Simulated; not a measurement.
# Structure: 1T-PbBrI bilayer, like faces together

1T-PbBrI bilayer, like faces together; a = 4.485 Å in the plane. Cell and atoms were relaxed with PBE with D4 dispersion.

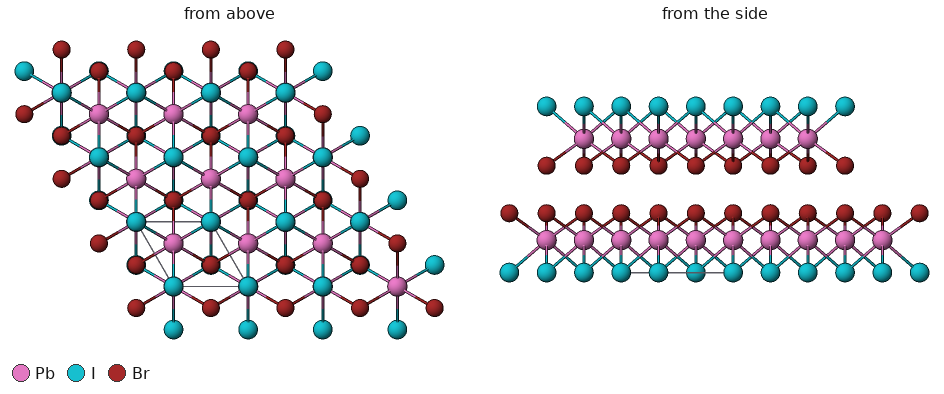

Two layers lie on one another. The gap between them, from the highest nuclei of one to the lowest of the next, measures 2.86 Å, and no bonds cross it. The closest atoms on its two sides are 3.86 Å apart. Around each Pb lie three I and three Br, at the corners of a distorted octahedron, 3.05–3.24 Å away. Seen from above, the upper and lower neighbours of Pb show at different places, turned by about 60°, which tells the octahedron from a prism.

Cost of the run (cell relaxation, PBE-D4, PbIBr, 6 atoms, k-mesh 12×12×1, cutoff 420 eV): 3 min of wall time on 4 threads of Arm Neoverse V1, shared host.
